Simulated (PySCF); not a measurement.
**Run report: C17H11N3, excited-state calculation**

System: C17H11N3, SMILES c1cc2ccccc3c4nnccccc4c3c2cn1.
Method: TDA wB97X/6-31G, vertical, gas phase, core orbitals frozen in the response, virtual orbitals cut by energy (PySCF 2.14.0).

The geometry comes from this level: GFN2-xTB.

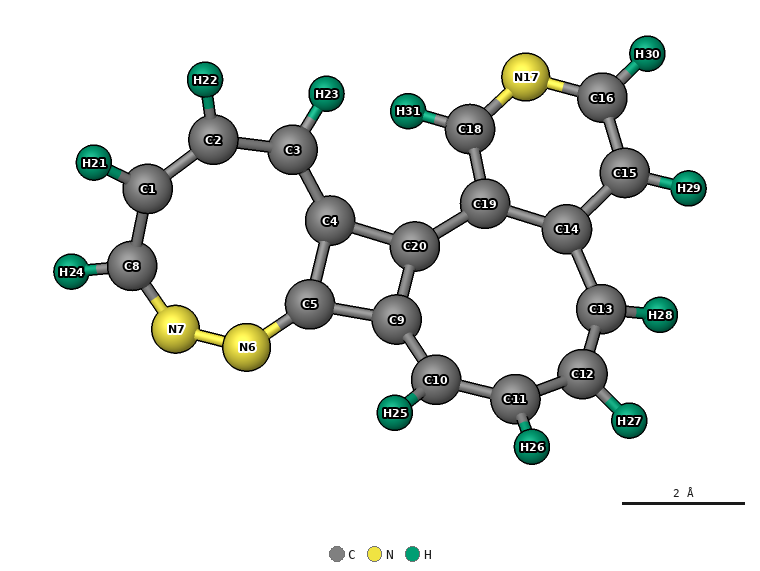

*The structure as given in the input (ball-and-stick view, seen at a tilt; atoms are numbered from 1 in the order of the input).*

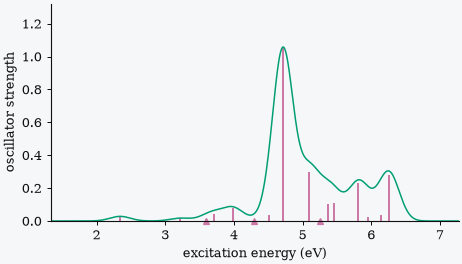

*Computed excitations as sticks (degenerate states added up, dark ones marked on the axis), with a Gaussian envelope of 0.35 eV full width at half maximum, scaled to the tallest.*

Of the 16 states the lowest lies at 2.34 eV (f = 0.029); the strongest line is at 4.72 eV, or 263 nm (f = 1.058).

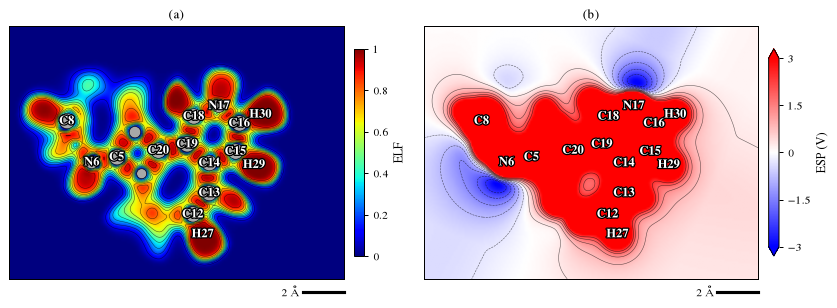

*(a) electron localisation function; (b) molecular electrostatic potential on the plane of atoms C15, C14 and C19. Grey discs, where drawn, cover atomic cores.*

The section cuts through C, N and H sites. C–N (1.27 Å): the ELF peaks at about 0.90 between the atoms; a multiple bond by its length, whose ELF region spreads away from the axis. C–C (1.34 Å): the ELF peaks at about 0.95 between the atoms; a multiple bond by its length, whose ELF region spreads away from the axis. C–H (1.09 Å): the ELF climbs to about 1 towards the hydrogen, as it does in any bond to H; a covalent bond by its length. C–N (1.32 Å): the ELF peaks at about 0.90 between the atoms (a shared electron pair). C–C (1.39 Å): the ELF peaks at about 0.95 between the atoms, which marks localised, shared-pair bonding.

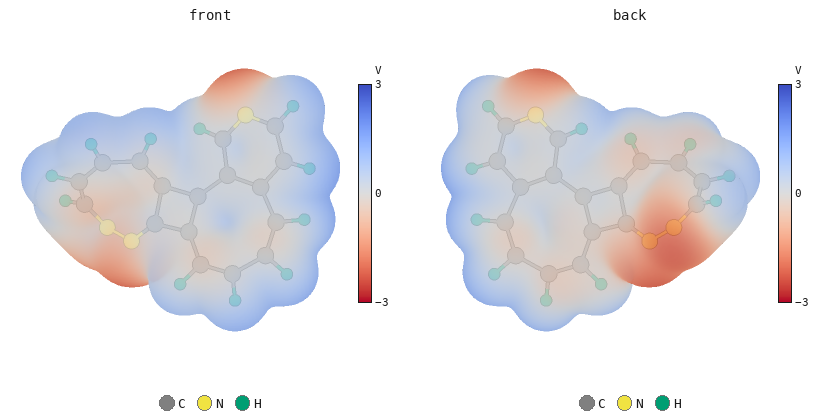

*The electrostatic potential painted on the density surface at 0.002 e/bohr³, seen at a tilt and from behind; red is negative and blue positive.*

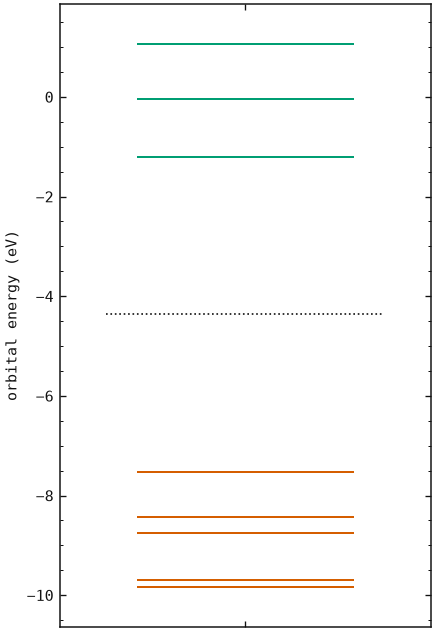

*Orbital energies near the frontier; the dotted line parts filled from empty levels, and levels within 0.02 eV of each other stand side by side.*

Highest filled −7.52 eV, lowest empty −1.20 eV, 6.32 eV apart.

The input and output of the run follow.

The input:
```
{"job": {"kind": "uv", "basis": "6-31G", "grid": 1, "kgrid": 1, "vcut": 0.6, "nstates": 16, "ntriplets": 0, "tda": true, "delta": ["ip_vertical"], "pop": false, "xc": "wB97X"}, "charge": 0, "multiplicity": 1}
C      4.464209     0.407848    -0.072904
C      3.479747     1.235561    -0.498213
C      2.073869     1.298672    -0.222852
C      1.290717     0.302350     0.246373
C      1.575293    -1.171884     0.276727
N      2.545981    -1.919640     0.606009
N      3.607985    -1.520505     1.250182
C      4.444645    -0.602952     0.960205
C      0.185029    -1.392766    -0.072659
C     -0.384723    -2.556658    -0.655689
C     -1.673780    -2.833776    -0.916073
C     -2.882071    -2.146659    -0.522972
C     -3.231495    -0.888267    -0.219552
C     -2.616055     0.442971    -0.175885
C     -3.536875     1.487678    -0.282024
C     -3.154522     2.807576    -0.102853
N     -1.932814     3.146245     0.263083
C     -1.043595     2.176165     0.355683
C     -1.277482     0.821155     0.079244
C     -0.122736    -0.036987     0.107484
H      5.465362     0.650112    -0.411676
H      3.806494     2.036114    -1.154066
H      1.605652     2.223170    -0.537302
H      5.316430    -0.594088     1.611209
H      0.358679    -3.295364    -0.928645
H     -1.870019    -3.787015    -1.393252
H     -3.711186    -2.847193    -0.470474
H     -4.283502    -0.792884     0.036494
H     -4.572063     1.265126    -0.495204
H     -3.866173     3.615760    -0.204366
H     -0.068217     2.487829     0.698580
```

The first line tells a small driver script what to run in PySCF; the rest is the geometry in Å.

Launched with:
```bash
OMP_NUM_THREADS=1 python <driver script> task.json out
```

Output:
```
start: PBE on a coarse grid of 27019 points
cycle   1  E = -817.3821300506  dE =  3.803e+00  |g| = 6.144e-01  |ddm| = 6.972e+00
cycle   2  E = -817.0301704967  dE =  3.520e-01  |g| = 1.208e+00  |ddm| = 2.990e+00
cycle   3  E = -817.2373343332  dE = -2.072e-01  |g| = 8.859e-01  |ddm| = 2.825e+00
cycle   4  E = -817.4966442387  dE = -2.593e-01  |g| = 1.153e-01  |ddm| = 1.426e+00
cycle   5  E = -817.4963203980  dE =  3.238e-04  |g| = 1.227e-01  |ddm| = 3.453e-01
cycle   6  E = -817.5002369020  dE = -3.917e-03  |g| = 2.982e-02  |ddm| = 1.907e-01
cycle   7  E = -817.5004613572  dE = -2.245e-04  |g| = 9.677e-03  |ddm| = 4.495e-02
final grid: 119733 points
cycle   8  E = -818.0102910938  dE = -2.413e-02  |g| = 7.502e-02  |ddm| = 1.143e+00
cycle   9  E = -818.0134017606  dE = -3.111e-03  |g| = 7.010e-02  |ddm| = 2.925e-01
cycle  10  E = -818.0149715452  dE = -1.570e-03  |g| = 2.739e-02  |ddm| = 1.216e-01
cycle  11  E = -818.0155732406  dE = -6.017e-04  |g| = 9.524e-03  |ddm| = 7.739e-02
cycle  12  E = -818.0157536716  dE = -1.804e-04  |g| = 4.170e-03  |ddm| = 5.274e-02
cycle  13  E = -818.0157761156  dE = -2.244e-05  |g| = 2.398e-03  |ddm| = 1.533e-02
cycle  14  E = -818.0157815852  dE = -5.470e-06  |g| = 6.700e-04  |ddm| = 1.233e-02
cycle  15  E = -818.0157828303  dE = -1.245e-06  |g| = 4.229e-04  |ddm| = 3.018e-03
cycle  16  E = -818.0157844008  dE = -1.570e-06  |g| = 1.228e-04  |ddm| = 1.638e-03
cycle  17  E = -818.0157834184  dE =  9.823e-07  |g| = 8.405e-05  |ddm| = 5.371e-04
converged SCF energy = -818.0157834184
Vertical ionisation energy (delta-SCF) = 7.1578 eV   <S^2> = 0.867

Static polarisability (au): isotropic 195.226, principal 57.385 213.917 314.377

Singlet excitations
state   eV       nm        f      main configurations
  1   2.3427    529.2   0.02893   H->L 0.91
  2   3.2184    385.2   0.01749   H->L+1 0.46, H-1->L 0.24, H-1->L+1 0.17
  3   3.5866    345.7   0.01074   H-1->L+1 0.64, H-1->L 0.20
  4   3.7044    334.7   0.04449   H-2->L 0.49, H-1->L 0.12, H->L+1 0.09
  5   3.9877    310.9   0.08086   H-2->L+1 0.39, H-2->L 0.25, H-1->L 0.17
  6   4.2888    289.1   0.00482   H-4->L 0.58, H-3->L 0.20
  7   4.5178    274.4   0.03722   H-3->L 0.34, H->L+2 0.30, H-4->L 0.17
  8   4.7163    262.9   1.05811   H-2->L+1 0.32, H->L+1 0.27, H-1->L 0.17
  9   5.0935    243.4   0.29941   H-5->L 0.30, H-3->L 0.22, H->L+2 0.22
 10   5.2548    235.9   0.00848   H-4->L+2 0.63, H-3->L+2 0.11, H-4->L+1 0.08
 11   5.3636    231.2   0.10394   H-5->L+1 0.24, H-6->L+1 0.11, H-1->L+5 0.10
 12   5.4556    227.3   0.10863   H-5->L 0.22, H->L+3 0.18, H->L+2 0.17
 13   5.8136    213.3   0.22987   H-6->L 0.34, H-5->L 0.16, H->L+3 0.11
 14   5.9536    208.3   0.02202   H->L+4 0.23, H-7->L 0.22, H-6->L 0.15
 15   6.1456    201.7   0.03623   H->L+3 0.17, H-7->L 0.09, H-1->L+2 0.09
 16   6.2653    197.9   0.27998   H-1->L+2 0.26, H-7->L 0.13, H-6->L+1 0.10
```

Results in brief:

```json
{"quantity": "outcome", "value": "converged"}
{"quantity": "total energy", "value": "−818.015783 hartree"}
{"quantity": "HOMO", "value": "−7.52 eV"}
{"quantity": "LUMO", "value": "−1.20 eV"}
{"quantity": "dipole moment", "value": "3.97 D"}
{"quantity": "mean polarisability", "value": "195.23 a.u."}
{"quantity": "vertical ionisation energy", "value": "7.16 eV"}
{"quantity": "lowest excitation", "value": "2.34 eV"}
{"quantity": "hardware", "value": "1 CPU thread, shared host"}
{"quantity": "wall time", "value": "76 s"}
{"quantity": "peak memory", "value": "0.67 GiB"}
```

Remarks:

Settings chosen away from the usual ones: wB97X/6-31G; 16 states, TDA, virtual cutoff 0.6.

Hardware used: one thread of Arm Neoverse V1. The machine was shared with other jobs.
